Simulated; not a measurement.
# Run report: WH₅ClO₂, molecular dynamics (part 1 of 2)

WH₅ClO₂, computed with RHF/def2-SVP.

It belongs to a series of runs on one base structure; here: dynamics from the start. Figures and captions count atoms from 1; the log counts them from 0 in places.

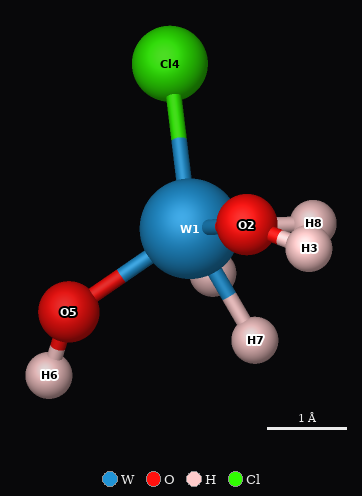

Figure 1. The starting structure (ball-and-stick view, seen at a tilt; atoms are numbered from 1 in the order of the input). Sticks mark near contacts. Bond lengths as drawn: Cl–W 2.34 Å, H–O 0.94 Å, H–W 1.65 to 1.66 Å and O–W 1.87 Å.

## The input
```yaml
crystal:
  periodic: [false, false, false]
  atoms:
    - { symbol: W, position_ang: [0.257969, 0.280998, 0.248537] }
    - { symbol: O, position_ang: [-0.277758, -0.069732, 2.010367] }
    - { symbol: H, position_ang: [-0.91136, -0.628232, 2.43352] }
    - { symbol: Cl, position_ang: [2.4696, -0.327383, -0.208257] }
    - { symbol: O, position_ang: [-0.168591, 2.031192, -0.269858] }
    - { symbol: H, position_ang: [-0.745062, 2.436814, -0.898805] }
    - { symbol: H, position_ang: [-1.305645, -0.081966, -0.152572] }
    - { symbol: H, position_ang: [-0.122699, -1.306834, -0.047833] }
    - { symbol: H, position_ang: [-0.070255, -0.119157, -1.327998] }
basis:
  gaussian: { orbitals: def2-SVP }
hamiltonian:
  xc: hf
md:
  timestep: 0.5
  n_steps: 100
  ensemble: nvt_nose_hoover
  temperature: 1000.0
  initial_velocities: maxwell_boltzmann
  seed: 126384
```

Machine: 1 thread of AMD EPYC (Zen 5), 32 GiB of memory available, shared host.

Launched with:
```bash
dft run input.yaml --threads 1 --pin off --max-ram 2048MiB --backend cpu --events-out ev --progress --plain --runs-dir out
```

## Output
```
Engine: dft, x86_64-unknown-linux-gnu
Functional definition: HF
  exchange = exact_x
  correlation = 0
1076 factors; integrals over basis functions are off by at most 5.4e-4 eV
mean field evaluation 1: about -18451.3651 eV, gradient 5.0e1 eV
mean field evaluation 2: about -18451.5702 eV, gradient 5.0e1 eV
mean field evaluation 4: about -18456.5512 eV, gradient 4.7e0 eV
mean field evaluation 8: about -18456.6356 eV, gradient 4.8e-1 eV
mean field -18456.63664805 eV, -678.2688864583 hartree, gradient 4.4e-5 eV, S^2 0.000000; 0 other end points of the search recorded, 0 dependent functions left out
the calculation of the forces begins
reference -18456.63664805 eV, -678.2688864583 hartree; 26, 26 occupied and 77, 77 virtual orbitals, 1076 factors
md step     0: t =     0.00 fs  T =  1000.0 K  F+E_penalty+E_count = -18456.63664805 eV  E_kin = 0.904820 eV  conserved = -18455.73182806 eV  (43 SCF iters)
these checks for a lower state are left out or cut short: starts, cluster_reference, orbital_swaps, neighbouring_geometries, increment
1076 factors; integrals over basis functions are off by at most 5.1e-4 eV
mean field evaluation 16: about -18456.6060 eV, gradient 1.1e0 eV
mean field -18456.60872563 eV, -678.2678603283 hartree, gradient 1.1e-5 eV, S^2 0.000000; 0 other end points of the search recorded, 0 dependent functions left out
the calculation of the forces begins
reference -18456.60872563 eV, -678.2678603283 hartree; 26, 26 occupied and 77, 77 virtual orbitals, 1076 factors
md step     1: t =     0.50 fs  T =   969.9 K  F+E_penalty+E_count = -18456.60872563 eV  E_kin = 0.877572 eV  conserved = -18455.73115413 eV  (45 SCF iters)
[... from here on the SCF iterations and repeated set-up lines of each step are left out, up to the last step ...]
md step     2: t =     1.00 fs  T =   894.7 K  F+E_penalty+E_count = -18456.53805471 eV  E_kin = 0.809517 eV  conserved = -18455.72853944 eV  (46 SCF iters)
md step     3: t =     1.50 fs  T =   817.2 K  F+E_penalty+E_count = -18456.46522580 eV  E_kin = 0.739459 eV  conserved = -18455.72577385 eV  (46 SCF iters)
md step     4: t =     2.00 fs  T =   780.3 K  F+E_penalty+E_count = -18456.43147191 eV  E_kin = 0.706036 eV  conserved = -18455.72545526 eV  (47 SCF iters)
md step     5: t =     2.50 fs  T =   789.1 K  F+E_penalty+E_count = -18456.44176386 eV  E_kin = 0.714004 eV  conserved = -18455.72779775 eV  (46 SCF iters)
md step     6: t =     3.00 fs  T =   808.5 K  F+E_penalty+E_count = -18456.46181750 eV  E_kin = 0.731577 eV  conserved = -18455.73030551 eV  (46 SCF iters)
md step     7: t =     3.50 fs  T =   798.3 K  F+E_penalty+E_count = -18456.45319312 eV  E_kin = 0.722330 eV  conserved = -18455.73096201 eV  (46 SCF iters)
md step     8: t =     4.00 fs  T =   744.9 K  F+E_penalty+E_count = -18456.40372560 eV  E_kin = 0.674032 eV  conserved = -18455.72983291 eV  (47 SCF iters)
md step     9: t =     4.50 fs  T =   664.1 K  F+E_penalty+E_count = -18456.32874860 eV  E_kin = 0.600908 eV  conserved = -18455.72802468 eV  (46 SCF iters)
md step    10: t =     5.00 fs  T =   584.8 K  F+E_penalty+E_count = -18456.25538488 eV  E_kin = 0.529122 eV  conserved = -18455.72649611 eV  (46 SCF iters)
md step    11: t =     5.50 fs  T =   532.7 K  F+E_penalty+E_count = -18456.20741905 eV  E_kin = 0.481968 eV  conserved = -18455.72573903 eV  (47 SCF iters)
md step    12: t =     6.00 fs  T =   520.8 K  F+E_penalty+E_count = -18456.19683166 eV  E_kin = 0.471274 eV  conserved = -18455.72590767 eV  (47 SCF iters)
md step    13: t =     6.50 fs  T =   546.3 K  F+E_penalty+E_count = -18456.22085987 eV  E_kin = 0.494323 eV  conserved = -18455.72696169 eV  (47 SCF iters)
md step    14: t =     7.00 fs  T =   590.7 K  F+E_penalty+E_count = -18456.26266921 eV  E_kin = 0.534513 eV  conserved = -18455.72867192 eV  (47 SCF iters)
md step    15: t =     7.50 fs  T =   625.1 K  F+E_penalty+E_count = -18456.29552232 eV  E_kin = 0.565647 eV  conserved = -18455.73050022 eV  (47 SCF iters)
md step    16: t =     8.00 fs  T =   620.3 K  F+E_penalty+E_count = -18456.29198151 eV  E_kin = 0.561223 eV  conserved = -18455.73150615 eV  (46 SCF iters)
md step    17: t =     8.50 fs  T =   562.5 K  F+E_penalty+E_count = -18456.23878417 eV  E_kin = 0.508999 eV  conserved = -18455.73065844 eV  (48 SCF iters)
md step    18: t =     9.00 fs  T =   469.2 K  F+E_penalty+E_count = -18456.15151366 eV  E_kin = 0.424586 eV  conserved = -18455.72792127 eV  (46 SCF iters)
md step    19: t =     9.50 fs  T =   385.5 K  F+E_penalty+E_count = -18456.07291961 eV  E_kin = 0.348770 eV  conserved = -18455.72525336 eV  (46 SCF iters)
md step    20: t =    10.00 fs  T =   352.5 K  F+E_penalty+E_count = -18456.04295244 eV  E_kin = 0.318973 eV  conserved = -18455.72518915 eV  (46 SCF iters)
md step    21: t =    10.50 fs  T =   371.9 K  F+E_penalty+E_count = -18456.06282353 eV  E_kin = 0.336490 eV  conserved = -18455.72765692 eV  (47 SCF iters)
md step    22: t =    11.00 fs  T =   406.0 K  F+E_penalty+E_count = -18456.09598380 eV  E_kin = 0.367380 eV  conserved = -18455.73006144 eV  (46 SCF iters)
md step    23: t =    11.50 fs  T =   415.4 K  F+E_penalty+E_count = -18456.10483006 eV  E_kin = 0.375879 eV  conserved = -18455.73056085 eV  (46 SCF iters)
md step    24: t =    12.00 fs  T =   388.3 K  F+E_penalty+E_count = -18456.07894481 eV  E_kin = 0.351321 eV  conserved = -18455.72939328 eV  (47 SCF iters)
md step    25: t =    12.50 fs  T =   340.5 K  F+E_penalty+E_count = -18456.03384724 eV  E_kin = 0.308070 eV  conserved = -18455.72770063 eV  (46 SCF iters)
md step    26: t =    13.00 fs  T =   298.8 K  F+E_penalty+E_count = -18455.99464732 eV  E_kin = 0.270329 eV  conserved = -18455.72638714 eV  (47 SCF iters)
md step    27: t =    13.50 fs  T =   285.2 K  F+E_penalty+E_count = -18455.98167067 eV  E_kin = 0.258018 eV  conserved = -18455.72586470 eV  (46 SCF iters)
md step    28: t =    14.00 fs  T =   308.7 K  F+E_penalty+E_count = -18456.00319659 eV  E_kin = 0.279347 eV  conserved = -18455.72621595 eV  (48 SCF iters)
md step    29: t =    14.50 fs  T =   363.4 K  F+E_penalty+E_count = -18456.05364028 eV  E_kin = 0.328844 eV  conserved = -18455.72734790 eV  (46 SCF iters)
md step    30: t =    15.00 fs  T =   429.8 K  F+E_penalty+E_count = -18456.11507209 eV  E_kin = 0.388856 eV  conserved = -18455.72899815 eV  (47 SCF iters)
md step    31: t =    15.50 fs  T =   480.1 K  F+E_penalty+E_count = -18456.16192015 eV  E_kin = 0.434362 eV  conserved = -18455.73061591 eV  (47 SCF iters)
md step    32: t =    16.00 fs  T =   488.9 K  F+E_penalty+E_count = -18456.17031704 eV  E_kin = 0.442392 eV  conserved = -18455.73128944 eV  (46 SCF iters)
md step    33: t =    16.50 fs  T =   448.6 K  F+E_penalty+E_count = -18456.13237255 eV  E_kin = 0.405938 eV  conserved = -18455.73010498 eV  (46 SCF iters)
md step    34: t =    17.00 fs  T =   381.9 K  F+E_penalty+E_count = -18456.06886049 eV  E_kin = 0.345573 eV  conserved = -18455.72724107 eV  (46 SCF iters)
md step    35: t =    17.50 fs  T =   335.6 K  F+E_penalty+E_count = -18456.02429793 eV  E_kin = 0.303700 eV  conserved = -18455.72480542 eV  (47 SCF iters)
md step    36: t =    18.00 fs  T =   347.4 K  F+E_penalty+E_count = -18456.03501464 eV  E_kin = 0.314305 eV  conserved = -18455.72516969 eV  (46 SCF iters)
md step    37: t =    18.50 fs  T =   411.7 K  F+E_penalty+E_count = -18456.09567183 eV  E_kin = 0.372498 eV  conserved = -18455.72792557 eV  (46 SCF iters)
md step    38: t =    19.00 fs  T =   486.0 K  F+E_penalty+E_count = -18456.16504326 eV  E_kin = 0.439776 eV  conserved = -18455.73037747 eV  (47 SCF iters)
md step    39: t =    19.50 fs  T =   529.5 K  F+E_penalty+E_count = -18456.20440517 eV  E_kin = 0.479110 eV  conserved = -18455.73082248 eV  (47 SCF iters)
md step    40: t =    20.00 fs  T =   530.9 K  F+E_penalty+E_count = -18456.20400110 eV  E_kin = 0.480363 eV  conserved = -18455.72961148 eV  (46 SCF iters)
md step    41: t =    20.50 fs  T =   506.8 K  F+E_penalty+E_count = -18456.18006840 eV  E_kin = 0.458593 eV  conserved = -18455.72789800 eV  (47 SCF iters)
md step    42: t =    21.00 fs  T =   484.6 K  F+E_penalty+E_count = -18456.15814770 eV  E_kin = 0.438443 eV  conserved = -18455.72656786 eV  (47 SCF iters)
md step    43: t =    21.50 fs  T =   486.5 K  F+E_penalty+E_count = -18456.15890165 eV  E_kin = 0.440176 eV  conserved = -18455.72603207 eV  (46 SCF iters)
md step    44: t =    22.00 fs  T =   521.9 K  F+E_penalty+E_count = -18456.19087314 eV  E_kin = 0.472267 eV  conserved = -18455.72638414 eV  (46 SCF iters)
md step    45: t =    22.50 fs  T =   585.0 K  F+E_penalty+E_count = -18456.24852673 eV  E_kin = 0.529304 eV  conserved = -18455.72753200 eV  (46 SCF iters)
md step    46: t =    23.00 fs  T =   655.9 K  F+E_penalty+E_count = -18456.31376517 eV  E_kin = 0.593492 eV  conserved = -18455.72918931 eV  (46 SCF iters)
md step    47: t =    23.50 fs  T =   707.1 K  F+E_penalty+E_count = -18456.36096749 eV  E_kin = 0.639799 eV  conserved = -18455.73076309 eV  (46 SCF iters)
md step    48: t =    24.00 fs  T =   713.8 K  F+E_penalty+E_count = -18456.36690289 eV  E_kin = 0.645901 eV  conserved = -18455.73131398 eV  (46 SCF iters)
md step    49: t =    24.50 fs  T =   670.1 K  F+E_penalty+E_count = -18456.32530460 eV  E_kin = 0.606355 eV  conserved = -18455.72997135 eV  (46 SCF iters)
md step    50: t =    25.00 fs  T =   600.6 K  F+E_penalty+E_count = -18456.25882507 eV  E_kin = 0.543455 eV  conserved = -18455.72705280 eV  (46 SCF iters)
md step    51: t =    25.50 fs  T =   552.3 K  F+E_penalty+E_count = -18456.21219726 eV  E_kin = 0.499714 eV  conserved = -18455.72477670 eV  (46 SCF iters)
md step    52: t =    26.00 fs  T =   559.9 K  F+E_penalty+E_count = -18456.21907843 eV  E_kin = 0.506577 eV  conserved = -18455.72539624 eV  (45 SCF iters)
md step    53: t =    26.50 fs  T =   614.2 K  F+E_penalty+E_count = -18456.27050014 eV  E_kin = 0.555781 eV  conserved = -18455.72826092 eV  (45 SCF iters)
md step    54: t =    27.00 fs  T =   671.5 K  F+E_penalty+E_count = -18456.32400442 eV  E_kin = 0.607627 eV  conserved = -18455.73063912 eV  (45 SCF iters)
md step    55: t =    27.50 fs  T =   692.5 K  F+E_penalty+E_count = -18456.34249014 eV  E_kin = 0.626548 eV  conserved = -18455.73097960 eV  (45 SCF iters)
md step    56: t =    28.00 fs  T =   668.1 K  F+E_penalty+E_count = -18456.31842900 eV  E_kin = 0.604518 eV  conserved = -18455.72973280 eV  (43 SCF iters)
md step    57: t =    28.50 fs  T =   616.4 K  F+E_penalty+E_count = -18456.26923496 eV  E_kin = 0.557772 eV  conserved = -18455.72803608 eV  (44 SCF iters)
md step    58: t =    29.00 fs  T =   565.0 K  F+E_penalty+E_count = -18456.22063274 eV  E_kin = 0.511189 eV  conserved = -18455.72671862 eV  (43 SCF iters)
md step    59: t =    29.50 fs  T =   536.1 K  F+E_penalty+E_count = -18456.19328692 eV  E_kin = 0.485075 eV  conserved = -18455.72615237 eV  (45 SCF iters)
md step    60: t =    30.00 fs  T =   539.7 K  F+E_penalty+E_count = -18456.19619341 eV  E_kin = 0.488373 eV  conserved = -18455.72642427 eV  (46 SCF iters)
md step    61: t =    30.50 fs  T =   571.1 K  F+E_penalty+E_count = -18456.22489994 eV  E_kin = 0.516745 eV  conserved = -18455.72745491 eV  (46 SCF iters)
md step    62: t =    31.00 fs  T =   612.2 K  F+E_penalty+E_count = -18456.26288309 eV  E_kin = 0.553962 eV  conserved = -18455.72897604 eV  (46 SCF iters)
md step    63: t =    31.50 fs  T =   637.5 K  F+E_penalty+E_count = -18456.28633871 eV  E_kin = 0.576793 eV  conserved = -18455.73041011 eV  (46 SCF iters)
md step    64: t =    32.00 fs  T =   624.1 K  F+E_penalty+E_count = -18456.27385232 eV  E_kin = 0.564707 eV  conserved = -18455.73083740 eV  (46 SCF iters)
md step    65: t =    32.50 fs  T =   567.7 K  F+E_penalty+E_count = -18456.22063602 eV  E_kin = 0.513692 eV  conserved = -18455.72943031 eV  (45 SCF iters)
md step    66: t =    33.00 fs  T =   493.4 K  F+E_penalty+E_count = -18456.14982718 eV  E_kin = 0.446460 eV  conserved = -18455.72657115 eV  (46 SCF iters)
md step    67: t =    33.50 fs  T =   446.7 K  F+E_penalty+E_count = -18456.10479256 eV  E_kin = 0.404148 eV  conserved = -18455.72449654 eV  (46 SCF iters)
md step    68: t =    34.00 fs  T =   458.7 K  F+E_penalty+E_count = -18456.11592287 eV  E_kin = 0.415071 eV  conserved = -18455.72534037 eV  (46 SCF iters)
md step    69: t =    34.50 fs  T =   517.0 K  F+E_penalty+E_count = -18456.17087252 eV  E_kin = 0.467780 eV  conserved = -18455.72827983 eV  (46 SCF iters)
md step    70: t =    35.00 fs  T =   576.3 K  F+E_penalty+E_count = -18456.22604563 eV  E_kin = 0.521474 eV  conserved = -18455.73055435 eV  (46 SCF iters)
md step    71: t =    35.50 fs  T =   599.0 K  F+E_penalty+E_count = -18456.24582643 eV  E_kin = 0.541953 eV  conserved = -18455.73072421 eV  (46 SCF iters)
md step    72: t =    36.00 fs  T =   578.7 K  F+E_penalty+E_count = -18456.22522206 eV  E_kin = 0.523607 eV  conserved = -18455.72934815 eV  (46 SCF iters)
md step    73: t =    36.50 fs  T =   535.6 K  F+E_penalty+E_count = -18456.18360893 eV  E_kin = 0.484578 eV  conserved = -18455.72761005 eV  (46 SCF iters)
md step    74: t =    37.00 fs  T =   497.8 K  F+E_penalty+E_count = -18456.14735142 eV  E_kin = 0.450384 eV  conserved = -18455.72634373 eV  (47 SCF iters)
md step    75: t =    37.50 fs  T =   486.9 K  F+E_penalty+E_count = -18456.13633269 eV  E_kin = 0.440571 eV  conserved = -18455.72590964 eV  (46 SCF iters)
md step    76: t =    38.00 fs  T =   510.7 K  F+E_penalty+E_count = -18456.15754245 eV  E_kin = 0.462113 eV  conserved = -18455.72637254 eV  (46 SCF iters)
md step    77: t =    38.50 fs  T =   561.3 K  F+E_penalty+E_count = -18456.20369494 eV  E_kin = 0.507890 eV  conserved = -18455.72761495 eV  (46 SCF iters)
md step    78: t =    39.00 fs  T =   617.6 K  F+E_penalty+E_count = -18456.25529816 eV  E_kin = 0.558776 eV  conserved = -18455.72929934 eV  (46 SCF iters)
md step    79: t =    39.50 fs  T =   651.8 K  F+E_penalty+E_count = -18456.28662693 eV  E_kin = 0.589718 eV  conserved = -18455.73073963 eV  (46 SCF iters)
md step    80: t =    40.00 fs  T =   642.3 K  F+E_penalty+E_count = -18456.27711268 eV  E_kin = 0.581123 eV  conserved = -18455.73090665 eV  (45 SCF iters)
md step    81: t =    40.50 fs  T =   590.2 K  F+E_penalty+E_count = -18456.22705540 eV  E_kin = 0.533996 eV  conserved = -18455.72902257 eV  (45 SCF iters)
md step    82: t =    41.00 fs  T =   529.1 K  F+E_penalty+E_count = -18456.16764935 eV  E_kin = 0.478699 eV  conserved = -18455.72587643 eV  (45 SCF iters)
md step    83: t =    41.50 fs  T =   509.0 K  F+E_penalty+E_count = -18456.14689397 eV  E_kin = 0.460534 eV  conserved = -18455.72419097 eV  (45 SCF iters)
md step    84: t =    42.00 fs  T =   555.3 K  F+E_penalty+E_count = -18456.18955954 eV  E_kin = 0.502470 eV  conserved = -18455.72586122 eV  (45 SCF iters)
md step    85: t =    42.50 fs  T =   642.6 K  F+E_penalty+E_count = -18456.27086624 eV  E_kin = 0.581473 eV  conserved = -18455.72923785 eV  (45 SCF iters)
md step    86: t =    43.00 fs  T =   717.6 K  F+E_penalty+E_count = -18456.33952176 eV  E_kin = 0.649301 eV  conserved = -18455.73129700 eV  (46 SCF iters)
md step    87: t =    43.50 fs  T =   743.7 K  F+E_penalty+E_count = -18456.36151271 eV  E_kin = 0.672908 eV  conserved = -18455.73101445 eV  (46 SCF iters)
md step    88: t =    44.00 fs  T =   720.7 K  F+E_penalty+E_count = -18456.33765018 eV  E_kin = 0.652089 eV  conserved = -18455.72931921 eV  (46 SCF iters)
md step    89: t =    44.50 fs  T =   673.5 K  F+E_penalty+E_count = -18456.29183149 eV  E_kin = 0.609420 eV  conserved = -18455.72746443 eV  (43 SCF iters)
md step    90: t =    45.00 fs  T =   632.4 K  F+E_penalty+E_count = -18456.25215258 eV  E_kin = 0.572215 eV  conserved = -18455.72621492 eV  (44 SCF iters)
md step    91: t =    45.50 fs  T =   618.7 K  F+E_penalty+E_count = -18456.23818010 eV  E_kin = 0.559775 eV  conserved = -18455.72586773 eV  (46 SCF iters)
```

The run behind this (9 atoms in its input) needed 1.7 min of wall time on one thread of AMD EPYC 9R45 (Zen 5). The machine was shared with other jobs. The program was a development build.
